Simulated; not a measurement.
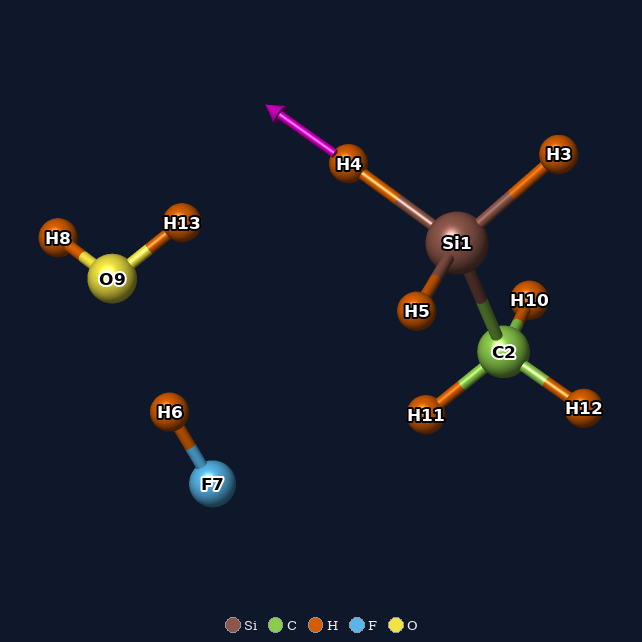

The arrows show one normal mode. Harmonic vibrations computed with RKS PBE0-D4/def2-TZVP at a stationary point of the same level.

What kind of motion is it?

Answer. Mostly Si–H stretching.

At what wavenumber does it lie?

Answer. 2150 cm⁻¹; it is mode 25 of 33 counted from the lowest.

Time and hardware: the PBE0-D4/def2-TZVP vibrational analysis behind this (13 atoms in its input) took 76 s on 8 threads of Arm Neoverse V2. The host was shared, and the program was a development build.
